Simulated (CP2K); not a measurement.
Hydroxyethylene has these distinct C atoms: C1 (bonded to C and 2 H) and C2 (bonded to C, O and H).

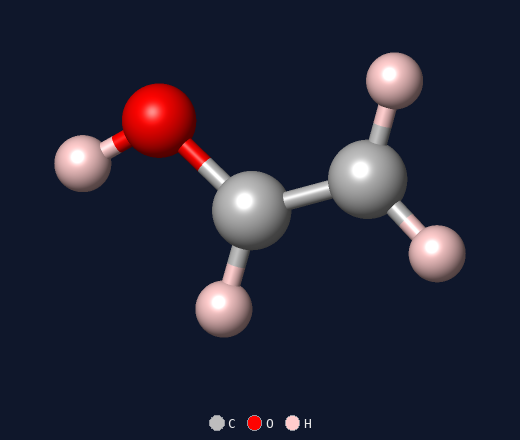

The molecule (carbon light grey, oxygen red, hydrogen pink).

```xyz
7

C     1.0266    0.1168   -0.1718
C    -0.2243   -0.1301    0.2266
O    -1.3239    0.2591   -0.5130
H     1.2379    0.6401   -1.1030
H     1.8572   -0.2127    0.4463
H    -0.4461   -0.6553    1.1590
H    -2.1274   -0.0179   -0.0440
```

Their partial C K spectra (CP2K XAS_TDP, all-electron GAPW, PBEh(45%), aug-cc-pVTZ, TDA, GW2X-corrected core level, no relativity) are given in random order, each times the number of alike atoms.

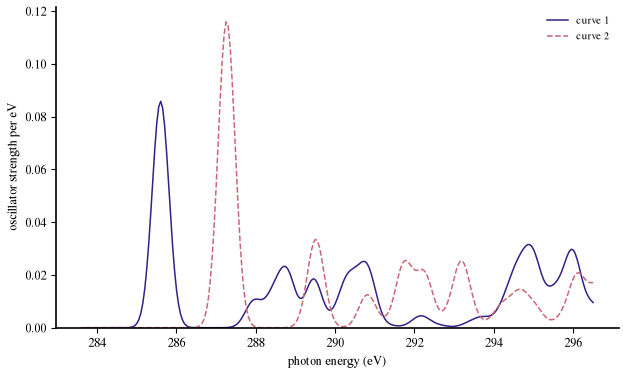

Gaussian full width 0.5 eV, oscillator strength per eV, alike atoms added, rows of zeros left out.

Question: Which curve belongs to which atom?

Curve 1: C1 (bonded to C and 2 H), leading line at 285.61 eV (f = 0.046 an atom), ionisation energy 289.96 eV, term value 4.35 eV. Curve 2: C2 (bonded to C, O and H), leading line at 287.27 eV (f = 0.062 an atom), ionisation energy 292.24 eV, term value 4.97 eV. The leading line of an atom is its first one with 35 % of the strongest within 2.5 eV of its lowest line over the strength cut. A line lies at the core ionisation energy, which rises as an atom loses charge to its neighbours or to a π system, less the term value, which is large for a low π* or σ* orbital with weight on that atom.

The run (CP2K, core-level spectrum, PBEh(45%), all-electron, C2H4O, 7 atoms, basis aug-cc-pVTZ) took 41 s on 2 threads of Arm Neoverse V1, shared host.

[Banner, clock and machine lines of the logs are left out without a mark of their own.]

[Logs are printed without paths, hosts, clocks, repeated set-up lines and the standing remarks that a program may print on its own settings, such as how far it seeks lower states.]

[Hosts, paths, dates, database ids (printed as entryN), source tags and the programs' standing remarks are cut or masked in the printed files.]
